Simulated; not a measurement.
# The potential across 1T-MgI₂ bilayer

1T-MgI₂ bilayer between vacuum on both sides (PBE-D3(BJ), 12 × 12 k-points in the plane). The curve is the electrostatic potential energy of an electron, averaged over planes parallel to the surface; zero is the valence edge.

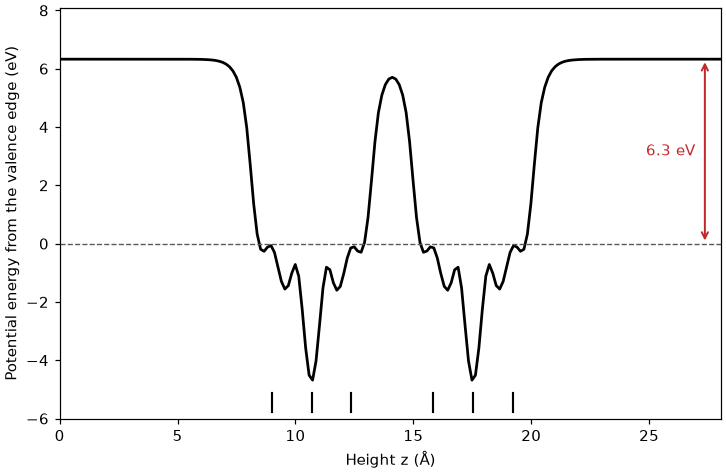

Away from the layers the potential is flat, and its height above the valence edge is the ionisation energy: 6.3 eV on both faces. The ticks at the foot mark the six atomic layers, 10.2 Å from the first to the last. Near the atoms the curve depends on how their cores are smoothed; only its flat parts count here. PBE puts the valence edge too high as a rule, so measured ionisation energies tend to be larger. Whether such a sheet can be made isn't tested here.

Unless a measurement is named, the values are calculated.

Measured cost: 31 s on 4 threads of Intel Xeon at 2.70GHz, shared host (SCF, bands and DOS, PBE-D3(BJ), MgI2, 6 atoms, k-mesh 12×12×1, cutoff 420 eV).
